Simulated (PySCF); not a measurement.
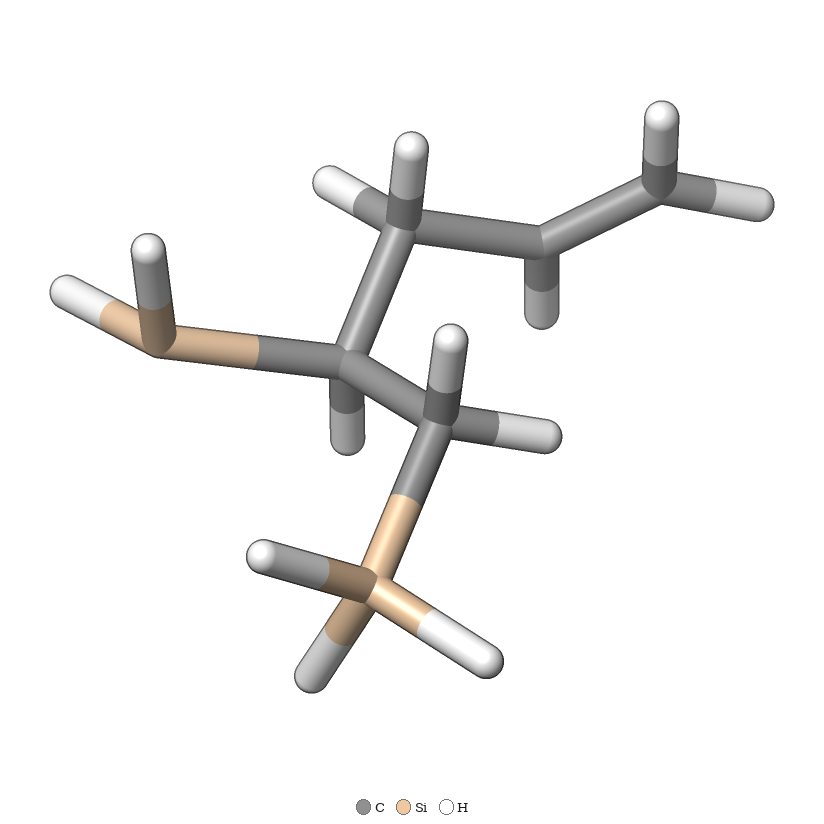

State: neutral, doublet. Computed geometry: GFN2-xTB optimisation. No frequency run is at hand to confirm it as a minimum. Method: UKS B3LYP, pcH-1 on C H Si, non-relativistic (PySCF 2.14.0).

What does the calculation give?

The species is C5H13Si2 (`C=CC[C@H]([SiH2])C[SiH3]`).
- ⟨S²⟩ of the determinant: 0.752
- isotropic g value: 2.00343

The geometry is semi-empirical. Around Si such bond lengths and angles can be off by a tenth of an ångström or more and by several degrees, and values that hang on the shape move with them.

The PySCF run behind this (20 atoms in its input) took 2.9 min of wall time on one thread of Intel Xeon at 2.7 GHz, with a peak memory of 1.2 GiB. The host was shared with other jobs.
